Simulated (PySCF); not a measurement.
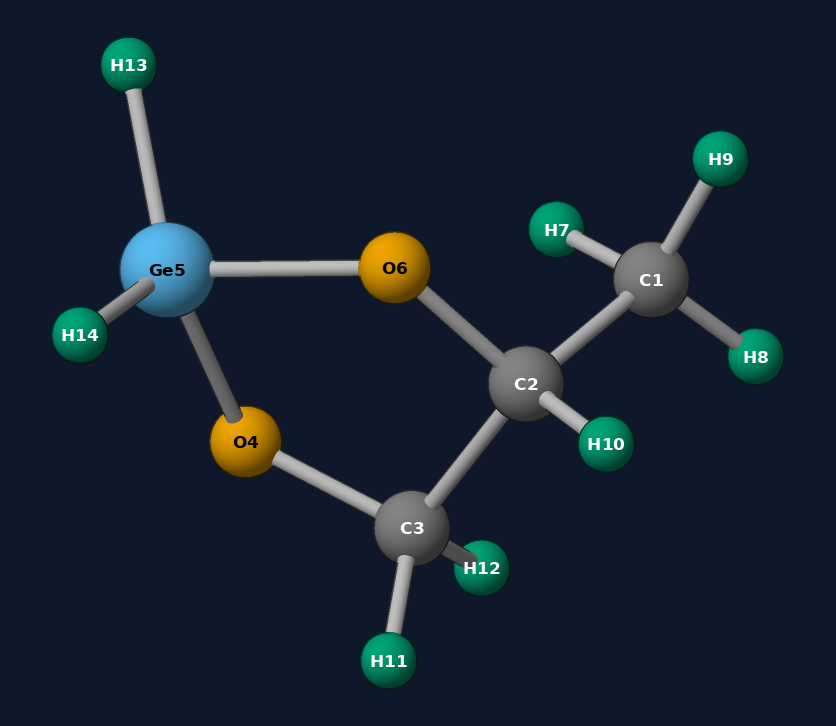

The questions are on isotropic NMR shieldings of the H atoms. Geometry: a frame of a GFN2-xTB molecular-dynamics simulation, not a minimum. Properties computed with GIAO PBE0/pcSseg-1 NMR shielding, non-relativistic, gas phase (PySCF 2.14.0).

Q: Which H atom is the most shielded (lowest chemical shift)?

A: H8 (30.76 ppm).

Q: Which H atom is the least shielded (highest chemical shift)?

A: H13 (24.62 ppm).

Q: How wide is the range of H shifts?

A: 6.14 ppm.

Give the isotropic NMR shieldings of the H atoms atom by atom.

```json
{"atom": "H7", "σ (ppm)": "29.66"}
{"atom": "H8", "σ (ppm)": "30.76"}
{"atom": "H9", "σ (ppm)": "29.73"}
{"atom": "H10", "σ (ppm)": "27.36"}
{"atom": "H11", "σ (ppm)": "26.57"}
{"atom": "H12", "σ (ppm)": "27.04"}
{"atom": "H13", "σ (ppm)": "24.62"}
{"atom": "H14", "σ (ppm)": "25.88"}
```

The PBE0/pcSseg-1 NMR shielding run behind this (14 atoms in its input) took 60 s on one thread (processor not recorded).
